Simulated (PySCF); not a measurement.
# C₃H₁₀GeOSi: a tour of settings

Which settings matter for C₃H₁₀GeOSi (`[SiH3][O][GeH]1[CH2]C[CH2]1`), and how do bad ones show?

Computed with PySCF 2.14.0, with density-fitted response routines of our own, on a single molecule in the gas phase. Atoms count from 0, in the outputs and in this text.

## (1) The molecule as given

16 atoms, charge 0, multiplicity 1; geometry from: GFN2-xTB.

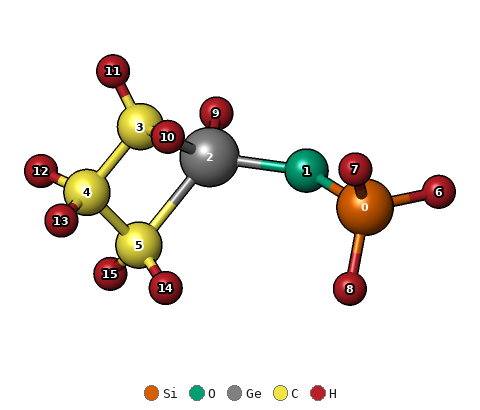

As it starts; silicon orange, oxygen teal, germanium grey, carbon yellow, hydrogen red, atoms numbered; sticks join atoms by distance.

## (2) NMR shieldings: PBE0/pcSseg-1

What the job is given:

```
{"job": {"kind": "nmr", "xc": "PBE0", "basis": "pcSseg-1"}, "charge": 0, "multiplicity": 1}
Si     2.864356    -0.322329     0.336553
O      1.643658    -0.320093    -0.734656
Ge    -0.097607    -0.135381    -0.893839
C     -0.987076     1.331698     0.147750
C     -1.990904     0.299305     0.694808
C     -1.263481    -1.039057     0.467757
H      4.017476    -0.625483    -0.503732
H      2.957082     0.994642     0.973011
H      2.625735    -1.346345     1.358228
H     -0.238910    -0.317995    -2.404109
H     -0.325331     1.698701     0.932482
H     -1.447927     2.187920    -0.338466
H     -2.904438     0.325212     0.100887
H     -2.261187     0.470275     1.736542
H     -0.678706    -1.326263     1.341722
H     -1.920338    -1.865862     0.209842
```

Level: GIAO PBE0/pcSseg-1 NMR shielding, non-relativistic, gas phase.

Run with:

```bash
$ OMP_NUM_THREADS=1 python probes_run.py task.json out
```

One launch serves the whole session: the jobs run in the order shown.

What it wrote:

```text
coarse grid: 59272 points
cycle   1  E = -2561.0357059845  dE = -1.357e-01  |g| = 1.202e+00  |ddm| = 3.697e+00
cycle   2  E = -2560.7275112671  dE =  3.082e-01  |g| = 1.728e+00  |ddm| = 1.991e+00
cycle   3  E = -2561.1996875559  dE = -4.722e-01  |g| = 2.928e-01  |ddm| = 1.524e+00
cycle   4  E = -2561.2139737538  dE = -1.429e-02  |g| = 8.998e-02  |ddm| = 2.757e-01
cycle   5  E = -2561.2153130317  dE = -1.339e-03  |g| = 1.610e-02  |ddm| = 7.892e-02
cycle   6  E = -2561.2153771808  dE = -6.415e-05  |g| = 4.504e-03  |ddm| = 1.816e-02
cycle   7  E = -2561.2153809726  dE = -3.792e-06  |g| = 9.651e-04  |ddm| = 4.045e-03
final grid: 123520 points
cycle   8  E = -2561.2153646996  dE = -2.293e-08  |g| = 1.060e-03  |ddm| = 2.411e-03
cycle   9  E = -2561.2153646133  dE =  8.625e-08  |g| = 1.275e-03  |ddm| = 1.982e-03
cycle  10  E = -2561.2153649162  dE = -3.029e-07  |g| = 1.129e-04  |ddm| = 1.051e-03
cycle  11  E = -2561.2153649188  dE = -2.564e-09  |g| = 3.124e-05  |ddm| = 1.141e-04
cycle  12  E = -2561.2153649189  dE = -1.382e-10  |g| = 4.430e-06  |ddm| = 2.260e-05
converged SCF energy = -2561.2153649189

GIAO shielding tensors (ppm)
atom      isotropic    diamagn.    paramagn.     s11        s22        s33       span
  0 Si     390.020     879.986    -489.966    347.985    354.131    467.945    119.960
  1 O      303.629     403.572     -99.943    207.455    330.580    372.852    165.397
  2 Ge    1274.280    2754.790   -1480.510   1208.796   1228.840   1385.204    176.408
  3 C      152.476     253.049    -100.574    106.541    169.414    181.473     74.932
  4 C      165.903     250.369     -84.466    150.844    171.150    175.716     24.872
  5 C      152.591     253.143    -100.552    106.395    169.633    181.744     75.349
  6 H       26.487      28.531      -2.045     22.612     24.580     32.268      9.656
  7 H       26.501      29.928      -3.427     22.897     25.086     31.519      8.622
  8 H       26.491      29.963      -3.472     22.871     25.170     31.432      8.561
  9 H       25.490      28.120      -2.629     18.105     21.677     36.689     18.584
 10 H       29.228      32.451      -3.223     25.621     28.080     33.983      8.362
 11 H       29.609      30.861      -1.252     24.639     27.020     37.167     12.528
 12 H       29.799      30.717      -0.917     25.905     27.837     35.655      9.750
 13 H       29.685      29.853      -0.167     25.076     26.920     37.060     11.984
 14 H       29.203      32.424      -3.222     25.590     28.075     33.944      8.354
 15 H       29.616      30.820      -1.204     24.639     27.024     37.184     12.545
```

Wall time 26 s (1 thread of AMD EPYC 9R14, shared host); peak memory 0.89 GiB.

The references, computed at this level on geometries of the same kind, shield at (ppm): ¹H TMS 31.72, ¹³C TMS 186.9, ²⁹Si TMS 349.2, ¹⁷O H2O 336.1, ⁷³Ge GeMe4 1331. Their shielding less the atom's gives the shift. The references are single molecules in the gas phase, so shifts against H2O, NH3, PH3, H3PO4 or CFCl3 are not on the usual liquid scales and can be off by tens of ppm. Atoms listed in one row are averaged.

```csv
atoms,environment,σ (ppm),δ (ppm)
"C3, C5",sp3 CH2 bonded to Ge,152.5,34.4
C4,sp3 CH2 in a ring,165.9,21.0
H9,"hydrogen on a germanium bonded to 2 C, O, in a 4-membered ring",25.49,6.23
"H6, H7, H8",hydrogen on a silicon bonded to O,26.49,5.22
"H10, H14",hydrogen on an sp3 CH2 bonded to Ge,29.22,2.50
"H11, H15",hydrogen on an sp3 CH2 bonded to Ge,29.61,2.10
H13,hydrogen on an sp3 CH2 in a ring,29.69,2.03
H12,hydrogen on an sp3 CH2 in a ring,29.80,1.92
Si0,"silicon bonded to O, 3 H",390.0,-40.9
O1,"oxygen bonded to Ge, Si",303.6,32.4
Ge2,"germanium bonded to 2 C, O, H, in a 4-membered ring",1274,57
```

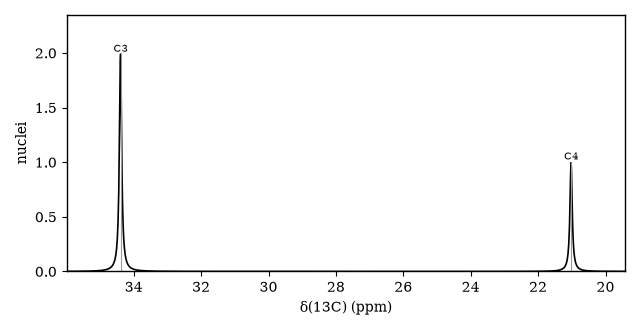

¹³C lines at the computed shifts, without couplings. Lines are broadened to a width of 0.08 ppm (Lorentzian).

The run also stored atomic charges by several schemes (e):

```csv
atoms,Mulliken,IAO,Hirshfeld,ESP fit
Si0,0.72,0.88,0.37,0.65
O1,-0.84,-0.85,-0.33,-0.55
Ge2,0.87,0.95,0.46,0.69
"C3, C5",-0.47,-0.52,-0.16,-0.47
C4,-0.20,-0.25,-0.08,0.22
```

IAO charges:

Si0 0.88; O1 -0.85; Ge2 0.95; C3 -0.52; C4 -0.25; C5 -0.52; H6 -0.14; H7 -0.16; H8 -0.16; H9 -0.09; H10 0.15; H11 0.15; H12 0.14; H13 0.14; H14 0.15; H15 0.15

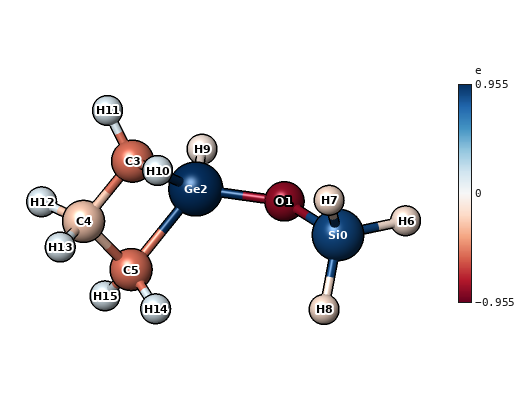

IAO charges, as colours on the atoms.

Mayer bond orders: Si0–O1 0.97, O1–Ge2 0.77, Ge2–C3 0.94, C3–C4 0.98, C4–C5 0.98, C5–Ge2 0.94.

Ring of atoms Ge2, C3, C4, C5: NICS(0) -0.9, NICS(1) -1.3, NICS(1)zz 3.3 ppm (means of both faces). The ring holds saturated atoms, so no π current runs round it: these values come from its σ bonds, any local π bonds and neighbouring rings, and say nothing of aromaticity.

The fields below are evaluated on a grid from the run's orbitals.

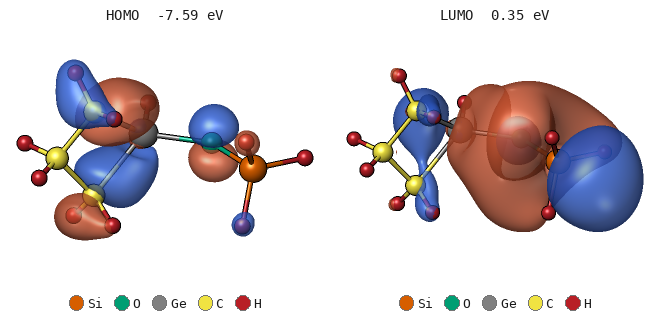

Frontier orbitals at PBE0/pcSseg-1; each surface holds 70 % of the orbital's density, blue and red mark the sign.

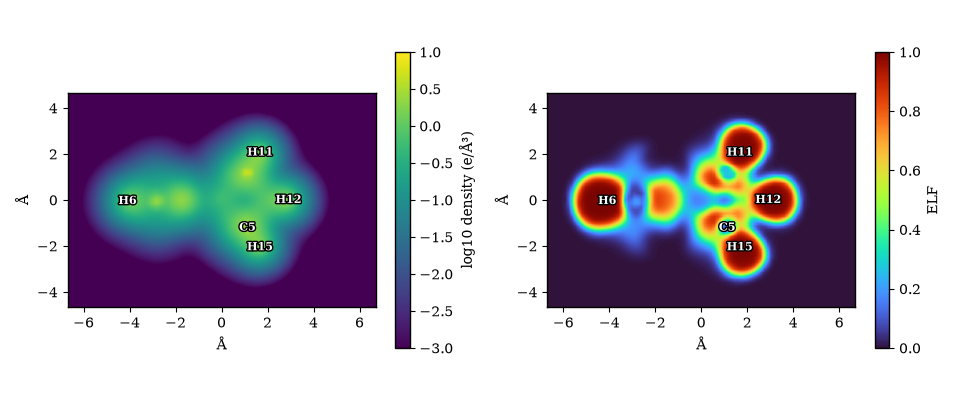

Density (left) and ELF (right) in a plane through or near 5 of the atoms.

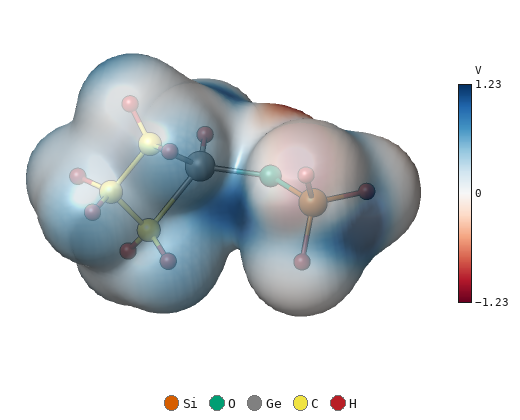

Electrostatic potential on the surface of density 0.002 e/bohr³; red is low, blue high. It runs from -1.08 V near O1 to 1.23 V near H8.

## (3) Excited states and response: PBE0/def2-SVPD

Same as in step 2 but for these lines:

```diff
@@ -1,2 +1,2 @@
-{"job": {"kind": "nmr", "xc": "PBE0", "basis": "pcSseg-1"}, "charge": 0, "multiplicity": 1}
+{"job": {"kind": "uv", "xc": "PBE0", "basis": "def2-SVPD", "nstates": 6, "ntriplets": 2}, "charge": 0, "multiplicity": 1}
 Si     2.864356    -0.322329     0.336553
```

With the program's defaults for keys left out, this is: TDDFT PBE0/def2-SVPD, vertical, gas phase, core orbitals frozen in the response.

What it wrote:

```text
coarse grid: 59272 points
cycle   1  E = -2560.8413380553  dE = -1.142e-01  |g| = 8.845e-01  |ddm| = 5.660e+00
cycle   2  E = -2560.5556926994  dE =  2.856e-01  |g| = 1.492e+00  |ddm| = 3.347e+00
cycle   3  E = -2560.9795542801  dE = -4.239e-01  |g| = 1.869e-01  |ddm| = 2.212e+00
cycle   4  E = -2560.9863926618  dE = -6.838e-03  |g| = 5.796e-02  |ddm| = 3.628e-01
cycle   5  E = -2560.9871198786  dE = -7.272e-04  |g| = 9.944e-03  |ddm| = 8.865e-02
cycle   6  E = -2560.9871433937  dE = -2.352e-05  |g| = 2.475e-03  |ddm| = 2.023e-02
cycle   7  E = -2560.9871446691  dE = -1.275e-06  |g| = 4.764e-04  |ddm| = 4.163e-03
final grid: 123520 points
cycle   8  E = -2560.9871212040  dE = -1.115e-07  |g| = 4.848e-04  |ddm| = 8.465e-03
cycle   9  E = -2560.9871211947  dE =  9.269e-09  |g| = 5.331e-04  |ddm| = 1.740e-03
cycle  10  E = -2560.9871212523  dE = -5.759e-08  |g| = 5.986e-05  |ddm| = 7.855e-04
cycle  11  E = -2560.9871212532  dE = -8.695e-10  |g| = 1.273e-05  |ddm| = 1.037e-04
converged SCF energy = -2560.9871212532

Static polarisability (au): isotropic 92.071, principal 83.979 86.150 106.083

Singlet excitations
state   eV       nm        f      main configurations
  1   6.4547    192.1   0.00036   H->L 0.93
  2   6.7450    183.8   0.00250   H-1->L 0.93
  3   6.8765    180.3   0.01213   H->L+1 0.93
  4   7.0884    174.9   0.08792   H->L+2 0.91
  5   7.1414    173.6   0.00114   H-1->L+2 0.92
  6   7.2269    171.6   0.01920   H-1->L+1 0.93

Triplet excitations (Tamm-Dancoff, eV): 6.1993 6.2951
```

Wall time 31 s (1 thread of AMD EPYC 9R14, shared host); peak memory 0.86 GiB.

The orbitals next to the gap, with their largest atomic shares:

```csv
orbital,eV,atoms
HOMO−3,-9.05,"Si0 19 %, O1 18 %, H6 16 %"
HOMO−2,-8.89,"O1 26 %, Si0 23 %, H7 16 %"
HOMO−1,-7.84,"O1 21 %, Ge2 15 %, C4 12 %"
HOMO,-7.55,"C3 23 %, C5 22 %, Ge2 18 %"
LUMO,0.12,"Si0 29 %, Ge2 18 %, O1 11 %"
LUMO+1,0.49,"Ge2 17 %, C4 12 %, Si0 10 %"
LUMO+2,0.60,"Ge2 27 %, H9 12 %, O1 11 %"
```

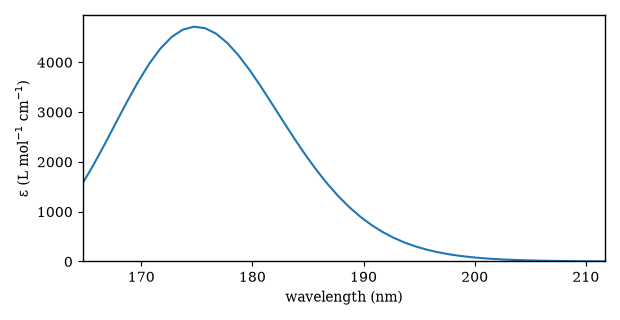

Absorption spectrum: each of the 6 states is a Gaussian band of 0.4 eV half-width at 1/e. Beyond the last state computed it falls off for lack of states.

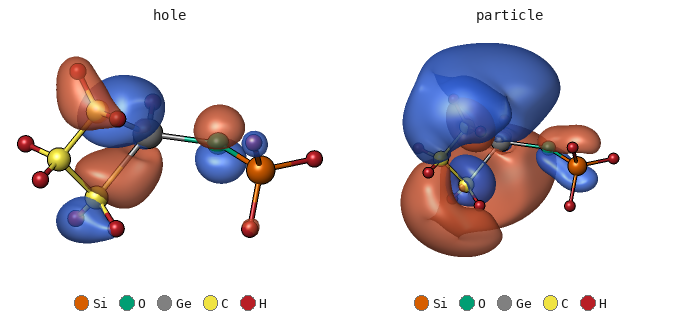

Leading natural transition orbitals of singlet state 4: the electron leaves the hole (left) for the particle orbital (right).

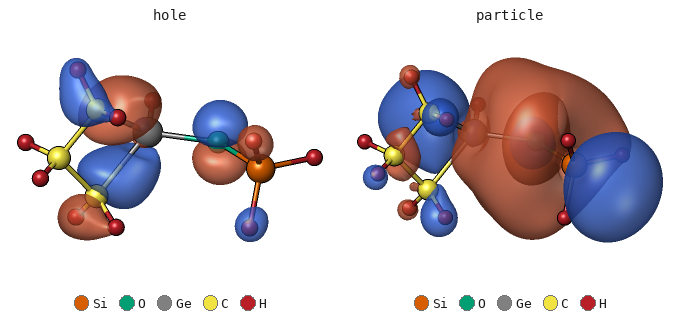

Leading natural transition orbitals of singlet state 1: the electron leaves the hole (left) for the particle orbital (right).

Further results of this job:

```csv
property,computed
dipole moment (D),1.40
polarisability (Å³),13.64
HOMO–LUMO gap (eV),7.68
−ε(HOMO) (eV),7.55
```

(Continued in part 2 of 2.)
